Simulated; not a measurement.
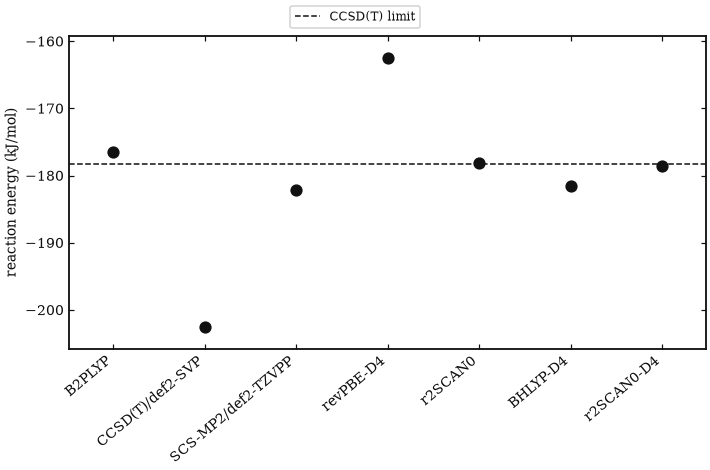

Electronic reaction energy of CH₃BF₂ (FBCF) + InH₃O ([OH][InH2]) → InBH₃OF (FB[O][InH2]) + CH₃F (CF) (SMILES in brackets) at several levels (functionals in def2-TZVPP unless a basis is named), isolated molecules at PBE0-D4 triple-zeta geometries, minima by their frequencies, no zero-point or thermal terms. The line is frozen-core CCSD(T) at the basis limit (MP2 extrapolated from triple and quadruple zeta, plus CCSD(T) less MP2 in a smaller set). B2PLYP holds a correlation term that converges slowly with the basis, so part of the distance to the limit is basis error. No dispersion term is added to B2PLYP and r2SCAN0. The distance of CCSD(T)/def2-SVP and SCS-MP2/def2-TZVPP to the limit includes basis error. Core potentials past Kr.

> Which level comes closest to the line (CCSD(T) limit), and which misses most?

Closest r2SCAN0 (−178.2 kJ/mol) and r2SCAN0-D4 (−178.5 kJ/mol), against −178.3 kJ/mol; farthest CCSD(T)/def2-SVP (−202.6 kJ/mol).

> Give the values.

```csv
level,kJ/mol,less CCSD(T) limit
B2PLYP,−176.5,1.8
CCSD(T)/def2-SVP,−202.6,−24.3
SCS-MP2/def2-TZVPP,−182.2,−3.9
revPBE-D4,−162.5,15.8
r2SCAN0,−178.2,0.2
BHLYP-D4,−181.6,−3.3
r2SCAN0-D4,−178.5,−0.2
CCSD(T) limit,−178.3,0.0
```

Note: outer-core shells are correlated without core-valence functions, which makes the correlated values less sure; spin-orbit coupling is left out, and with In it can shift these values; one conformer of each flexible molecule.
